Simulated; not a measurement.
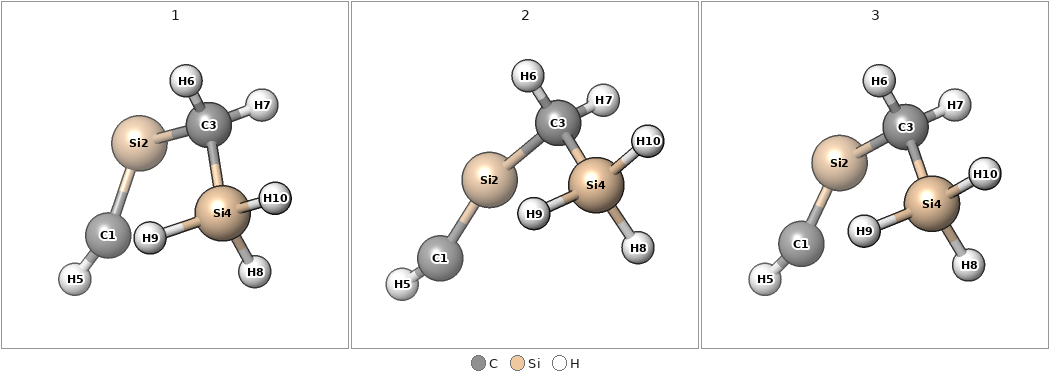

C₂H₆Si₂, SMILES C#[Si]C[SiH3]. 
- First axis: angle C1–Si2–C3. Second axis: change of the bonds Si2–C1, Si2–C3, all alike.
- Nothing is relaxed (all other coordinates rigid).
- Grid: 9 × 9 points.
- Points are written as (first, second).
- All energies are given in kJ/mol relative to the relaxed molecule at the same level.
- These are results of RKS PBE0-D4/def2-TZVP, not measurements.

The numbered pictures are structures from this grid.

**Rank them by energy, lowest first.**

3, at (133.2°, −0.009 Å): 0.24 kJ/mol; 1, at (110.7°, 0.114 Å): 31 kJ/mol; 2, at (155.7°, 0.114 Å): 56 kJ/mol.

The map, with the structures marked:

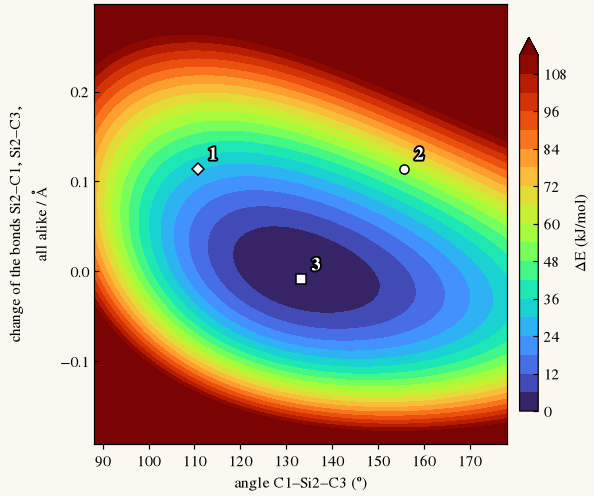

In the figure: filled contours, one colour for all values above the top of the scale. Between grid points the surface is interpolated.

Timing: the run behind this (10 atoms in its input) took 13 min (wall time) on one thread of Arm Neoverse V1. The host was shared, and the program was a development build.
